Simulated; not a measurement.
## Run report: CuAgPt$_{2}$, band-structure calculation

The run: band-structure calculation of CuAgPt$_{2}$ (C2/m, 4 atoms in the cell). Method and program: DFT with r2SCAN, PAW plane waves, no spin polarisation.

The structure is a generated one, with these elements put on the sites of a known structure type; it need not be a known phase. Figures and captions count atoms from 1; the log counts them from 0 in places.

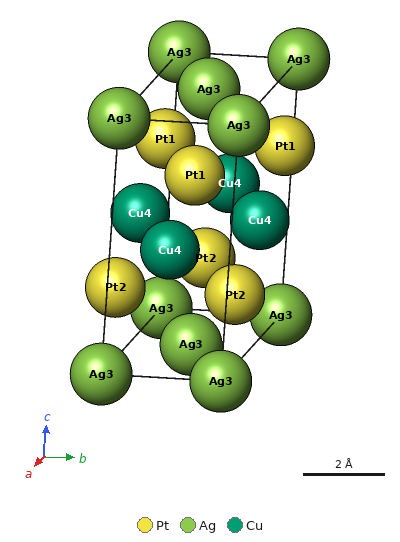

The structure as given in the input (spheres-only view of the cell 2 times as large as that of the calculation, set on its symmetry axes, seen slightly off an axis; atoms are numbered from 1 in the order of the input).

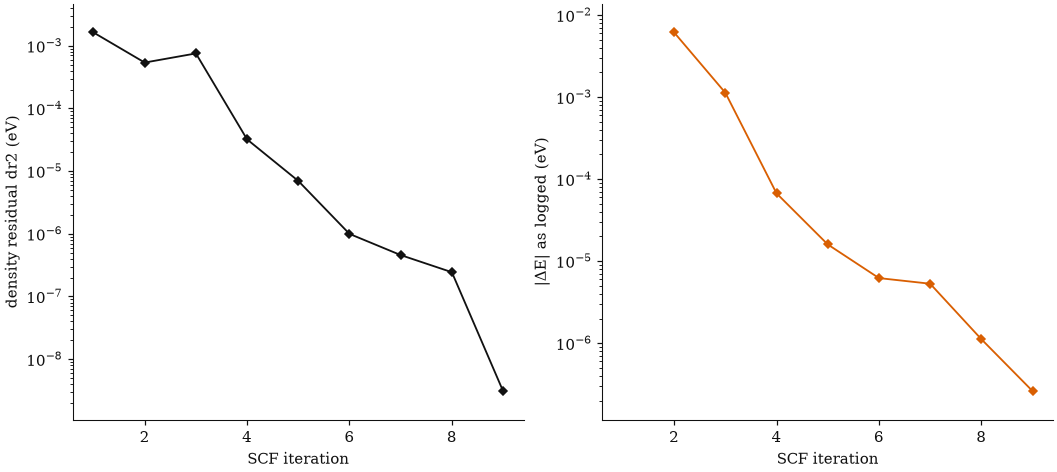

Convergence of the self-consistent field: density residual dr2 and size of the energy change against the SCF iteration. The residual falls almost steadily, with no more than small rises.

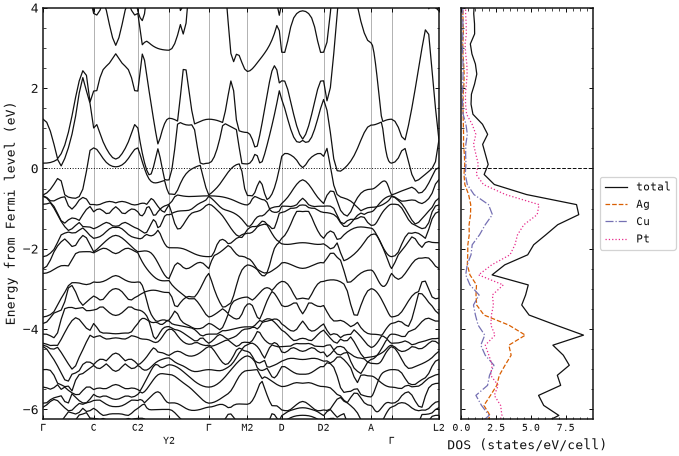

Band structure along Γ–C–C2–Y2–Γ–M2–D–D2–A–Γ–L2 and density of states (projected on Löwdin-orthogonalised atomic shells), with energies from the Fermi level. Bands cross the Fermi level: a metal at this level of theory.

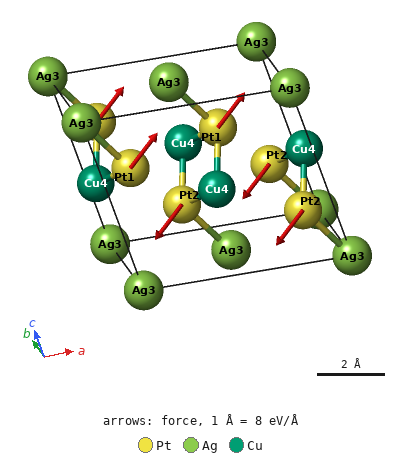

Forces on the atoms as red arrows (ball-and-stick view of the cell 2 times as large as that of the calculation, set on its symmetry axes, seen at an oblique angle; atoms are numbered from 1 in the order of the input). The largest act on Pt1, Pt2 (10.95 eV/Å). The geometry is not a stationary point of this energy.

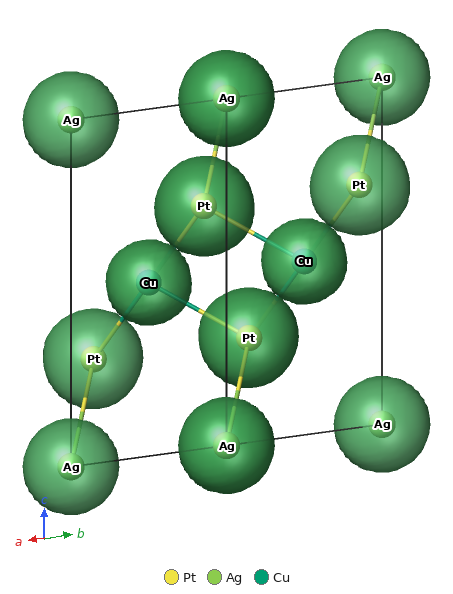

Isosurface of the valence pseudo-density at 1.5 e/Å³ (green), seen along [110]. Sticks mark near contacts. The outline is the cell set on symmetry axes. At this value the density breaks into separate islands; it holds about 75 % of the electrons treated as valence (semicore included). It is pinched off along the Cu–Pt (2.04 Å) and Ag–Pt (2.41 Å) contacts. On the grid the lowest density along these lines, outside the cores, is 1.1 e/Å³ (Cu–Pt, 2.04 Å) and 0.63 e/Å³ (Ag–Pt, 2.41 Å). The fields are those of the smooth PAW valence density.

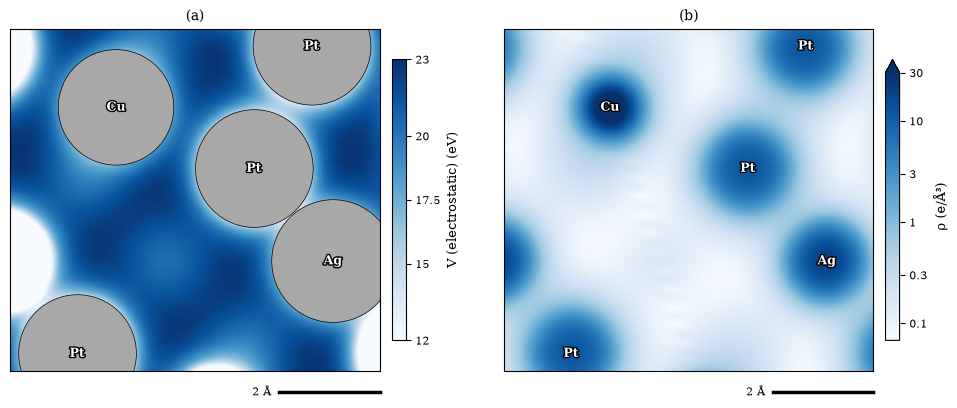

(a) electrostatic potential (local pseudopotential plus Hartree) felt by an electron; (b) valence charge density (pseudo) on the (010) plane of the conventional cell. Grey discs, where drawn, cover atomic cores. Atoms in the plane: Pt, Ag and Cu. Ag–Pt (2.41 Å): the density is about 0.65 e/Å³ at the midpoint. Away from the nuclei the density in this plane falls to 0.07 e/Å³ at its lowest. Outside the cores the potential energy rises away from the atoms and is highest about 2.0 Å from the nearest atoms; outside the discs it spans about 10 eV, and its zero is arbitrary.

The input that produced these results follows, with the program's output.

**The input**
```yaml
crystal:
  lattice:
    - [0.0, 3.066891, 0.0]
    - [3.316933, -1.533445, 0.0]
    - [1.980169, 0.0, -6.099038]
  atoms:
    - { symbol: Pt, position: [0.1457, 0.2914, 0.301] }
    - { symbol: Pt, position: [0.8543, 0.7086, 0.699] }
    - { symbol: Ag, position: [0.0, 0.0, 0.0] }
    - { symbol: Cu, position: [0.5, 0.0, 0.5] }
  symmetry: { tolerance: 0.0003 }
kpoints:
  mp_grid: { grid: [9, 9, 4], shift: [0, 0, 0] }
  band_path:
    path:
      - [0.0, 0.0, 0.0]
      - [0.61812904, -0.30906452, 0.0]
      - [0.38187096, -0.69093548, 0.0]
      - [0.0, -0.5, 0.0]
      - [0.0, 0.0, 0.0]
      - [0.0, -0.5, -0.5]
      - [0.41960902, -0.70980451, -0.5]
      - [0.58039098, -0.29019549, -0.5]
      - [0.0, 0.0, -0.5]
      - [0.0, 0.0, 0.0]
      - [0.5, -0.5, -0.5]
    npoints: 14
magnetization:
  spin_polarized: false
scf:
  occupations: { method: tetrahedron }
  lower_state_search: "off"
  max_iter: 200
hamiltonian:
  pseudopotentials: { kind: paw }
  xc: r2scan
basis:
  ecutwfc: 500
  fft_grid_basis: typed
output:
  forces: true
  stress: true
  eigenvalues: true
  bader: true
  populations: true
  elf: true
  write_potential: true
  volumetric_format: npy
  dos:
    e_range: [-12, 8]
    de: 0.05
    projected: { site_lists: { Ag: [Ag], Cu: [Cu], Pt: [Pt] } }
  write_density: true
checkpoint:
  read: saved_state
```

Launch command:
```bash
dft run input.yaml --threads 1 --pin off --max-ram 2560MiB --backend cpu --events-out ev --progress --plain --runs-dir out
```

**The program's output**
```
Warning: output.forces, output.stress, relax.cell or npt_langevin: where a Kohn–Sham band that disperses or a degenerate level is filled in part under the method tetrahedron, the forces or the stress that this run publishes need not agree with its energy (scf.occupations.method in the input reference, under Limitations); prefer a smearing scheme for the forces or the stress
Engine: dft, x86_64-unknown-linux-gnu
Pseudopotentials: kind: paw
Pseudopotential: Pt, paw, valence charge 18, recommended cutoff 500 eV (meta_gga), Pt.paw
Pseudopotential: Ag, paw, valence charge 19, recommended cutoff 500 eV (meta_gga), Ag.paw
Pseudopotential: Cu, paw, valence charge 19, recommended cutoff 500 eV (meta_gga), Cu.paw
Functional definition: r2SCAN
  parameter k0 = 0.174
  parameter k1 = 0.065
  parameter a1 = 4.9479
  exchange = r2scan_x(k0 = k0, k1 = k1, a1 = a1)
  correlation = r2scan_c
Crystal: 4 atoms, lattice volume = 62.044 Å³
Basis set: ecut = 500 eV, 1581 PW (Γ), exchange–correlation on 96×108×192 points (64 copies of the dense FFT grid, shifted against one another)
Bands: 45, of which v1, the nominal top of the filled ones, is band 37 counted from 1 (36 counted from 0)
Symmetry: 4 space group operations
Space group: C2/m (ITA 12), of the structure as read, at distance tolerance 1.2e-3 Å
k-points: 95 of 324
Non-local potential: Pt, projectors of the file, l = 0: 3, l = 1: 2, l = 2: 2, l = 3: 1
Non-local potential: Ag, projectors of the file, l = 0: 3, l = 1: 2, l = 2: 2, l = 3: 1
Non-local potential: Cu, projectors of the file, l = 0: 3, l = 1: 2, l = 2: 3, l = 3: 1
PAW form: soft (Blöchl's): semilocal exchange-correlation on the pseudo side does not see the compensation charge
PAW frozen core: Pt, regenerated for the run's functional (the file was generated under x = pbe(κ = 0.804, μ = 0.2195149727645171), c = pbe(β = 0.06672455060314922))
PAW frozen core: Ag, regenerated for the run's functional (the file was generated under x = pbe(κ = 0.804, μ = 0.2195149727645171), c = pbe(β = 0.06672455060314922))
PAW frozen core: Cu, regenerated for the run's functional (the file was generated under x = pbe(κ = 0.804, μ = 0.2195149727645171), c = pbe(β = 0.06672455060314922))
PAW one-centre angular grid: Pt, 590 points (default); XC on 160 Gauss nodes
PAW one-centre angular grid: Ag, 590 points (default); XC on 160 Gauss nodes
PAW one-centre angular grid: Cu, 590 points (default); XC on 160 Gauss nodes
Initial density: read from a saved state, or passed on in memory by an earlier SCF of this step, an earlier step, the calling program or the single point that the run made first
Initial wavefunctions: pseudopotential atomic-orbital guess
Functional: x = r2scan, c = r2scan; τ floored in thin density (d = 2e-4 eV/Å³)
iter 1 solved again at ethr=2.53e-6 eV; its pass at ethr=3.10e-3 eV (dr2=1.87e-3 eV) is discarded
SCF iter   1: F=—  HF=-39301.492638 eV  |F-HF|=—  |Δ(HF+E_count)|=         —  Δρ=3.31e-3  dr2=1.63e-3  dr2_τ=9.83e-4  ethr=2.53e-6  ⟨swp⟩=3.1  Hψ=26224  notcnv=0
preconditioner: auto → Kerker (q_TF=auto, 2.810 Å⁻¹)  [metal: no gap  n_scr=24 (ndim 8)  ℏωp=30.6 eV  f_vac=0.000]
SCF iter   2: F=—  HF=-39301.498773 eV  |F-HF|=—  |Δ(HF+E_count)|=   6.14e-3  Δρ=1.81e-3  dr2=5.40e-4  dr2_τ=1.98e-4  ethr=2.20e-6  ⟨swp⟩=2.2  Hψ=7057  notcnv=0
SCF iter   3: F=—  HF=-39301.499900 eV  |F-HF|=—  |Δ(HF+E_count)|=   1.13e-3  Δρ=1.45e-3  dr2=7.55e-4  dr2_τ=4.74e-5  ethr=7.30e-7  ⟨swp⟩=2.4  Hψ=8686  notcnv=0
SCF iter   4: F=—  HF=-39301.499967 eV  |F-HF|=—  |Δ(HF+E_count)|=   6.71e-5  Δρ=2.09e-4  dr2=3.21e-5  dr2_τ=1.15e-6  ethr=7.30e-7  ⟨swp⟩=2.2  Hψ=7080  notcnv=0
SCF iter   5: F=—  HF=-39301.499983 eV  |F-HF|=—  |Δ(HF+E_count)|=   1.60e-5  Δρ=1.01e-4  dr2=6.98e-6  dr2_τ=2.27e-7  ethr=4.33e-8  ⟨swp⟩=2.6  Hψ=7123  notcnv=0
SCF iter   6: F=—  HF=-39301.499989 eV  |F-HF|=—  |Δ(HF+E_count)|=   6.22e-6  Δρ=4.33e-5  dr2=9.97e-7  dr2_τ=1.60e-7  ethr=9.43e-9  ⟨swp⟩=2.8  Hψ=7232  notcnv=0
SCF iter   7: F=—  HF=-39301.499995 eV  |F-HF|=—  |Δ(HF+E_count)|=   5.31e-6  Δρ=2.82e-5  dr2=4.58e-7  dr2_τ=5.43e-9  ethr=1.35e-9  ⟨swp⟩=2.2  Hψ=8219  notcnv=0
SCF iter   8: F=—  HF=-39301.499996 eV  |F-HF|=—  |Δ(HF+E_count)|=   1.12e-6  Δρ=2.02e-5  dr2=2.44e-7  dr2_τ=3.83e-9  ethr=6.19e-10  ⟨swp⟩=2.0  Hψ=4961  notcnv=0
SCF iter   9: F=-39301.499995 eV  HF=-39301.499995 eV  |F-HF|=7.28e-11  |Δ(HF+E_count)|=   2.61e-7  Δρ=1.91e-6  dr2=3.10e-9  dr2_τ=1.45e-10  ethr=1.35e-10  ⟨swp⟩=6.0  Hψ=27144  notcnv=0
SCF 1 converged in 9 iterations: F = -39301.499995 eV  dr2 = 3.10e-9
  greatest PAW one-centre occupation: 1.000 electrons in one spin orbital (limit 2), on the Pt atom at site 1 (counted from 0), in its partial waves of l = 0
NSCF: frozen V_eff on 141 k-points
SCF converged after 9 iterations
Stability not checked: this state was not tested for a lower state beside it, because cold or Methfessel-Paxton smearing, or corrected tetrahedra, fill the levels in a way that the test cannot read (fill_not_monotonic; see scf.lower_state_search)
Free energy (F): -39301.499995 eV
Harris-Foulkes:  -39301.499995 eV  (|F-HF|=7.28e-11)
Internal energy: -39301.499983 eV  (E = F + TS)
E sigma→0 (E₀):  -39301.499995 eV
Entropy (-TS):   -0.000012 eV (-0.003 meV/atom)
Fermi energy:    18.655789 eV
--- Per-component energies (eV) ---
  E_band       = -1037.790704
  E_kinetic    = 2129.551071
  E_local      = -11188.634095  (includes V_loc(G=0)·N_el)
  E_nonlocal   = 889.082460
  E_hartree    = 4824.732580
  E_xc         = -769.701966
  E_vxc        = -1073.461791  (∫ρ·V_xc dr)
  E_paw        = -24562.479019  (= ΣΔE_a)
  E_vpaw       = -1515.801262  (= ΣTr[D̂ρ^β])
  E_aug_tail   = 0.000506  (compensation charges beyond the density's cutoff)
  E_vtau       = 72.006123  (kinetic-family band-sum trace: ∫τ·v_τ [+ j·A + Jᵃ·Aᵃ] dr)
  E_ewald      = -10622.778113
  E_core_change = -1.273408  (= ΣΔE_core)
  E_smearing   = -0.000012  (= −TS)
  E_closure    = -0.000000  (closes the sum)
  Σ components = -39301.499995   (vs F -39301.499995, Δ=0.00e0)
--- Forces (eV/Å), atoms counted from 1 ---
  atom   1  Pt     6.89075537     0.00000073     8.50398946
  atom   2  Pt    -6.89075537    -0.00000073    -8.50398946
  atom   3  Ag     0.00000000     0.00000000     0.00000000
  atom   4  Cu     0.00000000     0.00000000     0.00000000
  max |Σ_I F_I| component: 2.54e-29 eV/Å
--- Stress (GPa, compression-positive) ---
       22.375845      -0.000004      14.553208
       -0.000004      85.720069       0.000001
       14.553209       0.000001      77.065861
  P = ⅓ Tr σ = 61.7206 GPa (617.206 kbar)
--- Band table (eV; the first three rows and the last of 95) ---
  k-point 0: bands = ["-98.8834", "-81.4029", "-81.3945", "-75.6977", "-55.0746", "-54.9558", "-54.2463", "-38.4751", "-38.2780", "-38.1967", "-35.4224", "-35.2751", "-35.2499", "-35.1778", "-34.8596", "-34.8469", "9.5141", "10.7929", "11.6515", "12.0660", "12.7135", "12.8118", "13.2113", "13.6469", "14.2186", "14.2550", "14.3037", "14.5312", "14.7966", "14.9574", "16.0417", "16.1629", "16.4594", "17.7652", "17.9606", "17.9736", "17.9967", "18.7875", "19.8818", "26.7915", "29.2225", "29.5006", "31.1121", "32.7026", "32.8814"]
  k-point 1: bands = ["-98.8834", "-81.4028", "-81.3946", "-75.6978", "-55.0746", "-54.9558", "-54.2463", "-38.4752", "-38.2780", "-38.1967", "-35.4172", "-35.2750", "-35.2500", "-35.1839", "-34.8627", "-34.8428", "9.7637", "10.8027", "11.6867", "12.2068", "12.3222", "12.6873", "13.3190", "13.5273", "13.8598", "14.0558", "14.1586", "14.4726", "14.4999", "15.4059", "15.7473", "16.7727", "16.7769", "17.5178", "17.7385", "17.8339", "18.3095", "19.8100", "19.9659", "26.8839", "27.2569", "28.8154", "32.1030", "32.5327", "32.8910"]
  k-point 2: bands = ["-98.8834", "-81.4027", "-81.3947", "-75.6978", "-55.0746", "-54.9558", "-54.2463", "-38.4754", "-38.2780", "-38.1967", "-35.4118", "-35.2748", "-35.2502", "-35.1902", "-34.8647", "-34.8397", "10.1307", "10.8140", "11.7246", "11.7593", "12.4008", "12.7546", "12.9680", "13.4880", "13.8048", "13.9021", "13.9645", "14.2009", "14.5296", "15.6612", "16.1270", "17.0054", "17.1693", "17.2408", "17.5753", "17.6881", "18.1391", "19.7344", "21.7826", "25.0822", "27.0511", "28.3210", "32.3852", "32.8157", "33.4408"]
  k-point 94: bands = ["-98.8815", "-81.4036", "-81.3893", "-75.6954", "-55.0754", "-54.9689", "-54.2455", "-38.4736", "-38.2764", "-38.2380", "-35.3806", "-35.3609", "-35.3169", "-35.2059", "-34.8682", "-34.8330", "11.6449", "12.0654", "12.4380", "12.5091", "12.8286", "13.0909", "13.6541", "13.8933", "14.1000", "14.1545", "14.3209", "14.5446", "14.8506", "15.8793", "16.5170", "16.7175", "17.0234", "17.4949", "17.6271", "18.0400", "18.1470", "18.7672", "21.7735", "23.6478", "24.7557", "25.2260", "26.3785", "27.3512", "30.9437"]
--- Löwdin populations: 4 sites ---
  site symbol       q [e]
     0     Pt     18.2039
     1     Pt     18.2039
     2     Ag     18.6812
     3     Cu     18.4672
  spilling = 0.005999 (of n_electrons = 74.000000)
--- Bader charges: 4 sites ---
  site symbol  charge [e]  shift [e]
     0     Pt     -0.2664     0.0099
     1     Pt     -0.2664     0.0099
     2     Ag      0.1760     0.0010
     3     Cu      0.3567     0.0208
  estimated error of the sums over rays = 5.8e-4 e
```

**Key numbers**

```json
{"quantity": "outcome", "value": "converged"}
{"quantity": "space group (tolerance 0.01 Å)", "value": "C2/m (12)"}
{"quantity": "electrons treated", "value": "74"}
{"quantity": "free energy", "value": "−39301.5000 eV"}
{"quantity": "Fermi energy", "value": "18.656 eV"}
{"quantity": "pressure", "value": "61.72 GPa"}
{"quantity": "electronic character", "value": "metal"}
{"quantity": "largest force (length of the vector)", "value": "10.945 eV/Å"}
{"quantity": "hardware", "value": "1 thread of an x86-64 CPU, shared host"}
{"quantity": "wall time", "value": "78 s"}
{"quantity": "peak memory", "value": "0.75 GiB"}
```

**Notes**

Notes on the run: forces and stress from tetrahedron occupations may miss the slope of the energy. Spin–orbit coupling is left out, which matters for Pt.
